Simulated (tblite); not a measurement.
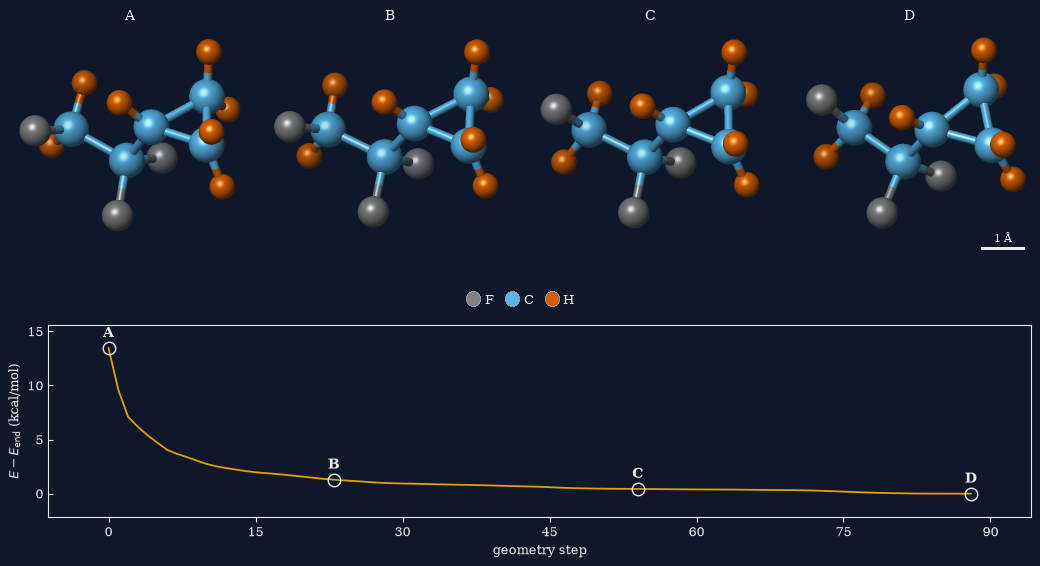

Frames of a relaxation of C5H7F3, marked on the history of the run. A ball-and-stick model, seen at a tilt.

Method: tblite, GFN2-xTB geometry optimisation, gas phase. 

Question: Describe the path.

Answer: The atom that moves furthest after the best rigid fit is an F atom (0.81 Å). Largest moves by element: F 0.81 Å, H 0.80 Å, C 0.28 Å. Near-neighbour distances that change, for instance: C–H 1.132 → 1.078 Å, C–F 1.400 → 1.364 Å, C–H 1.123 → 1.094 Å, C–C 1.521 → 1.495 Å. Bond angles that change, for instance: C–C–C 105.6° → 113.7°, C–C–C 111.5° → 119.3°, F–C–F 111.4° → 104.4°. Groups turn about C–C by about 30°, C–C by about 25°. The energy falls by 13.5 kcal/mol in 88 geometry steps. From step 0 to 23: an H atom moves most (0.38 Å), energy −12.2 kcal/mol. From step 23 to 54: an F atom moves most (0.43 Å), energy −0.86 kcal/mol. From step 54 to 88: an F atom moves most (0.36 Å), energy −0.44 kcal/mol.

Cost: the GFN2-xTB geometry optimisation behind this (15 atoms in its input) took 1.5 s on one thread of Intel Xeon at 2.5 GHz, with a peak memory of 0.18 GiB. The host was shared with other jobs, which can slow a run.
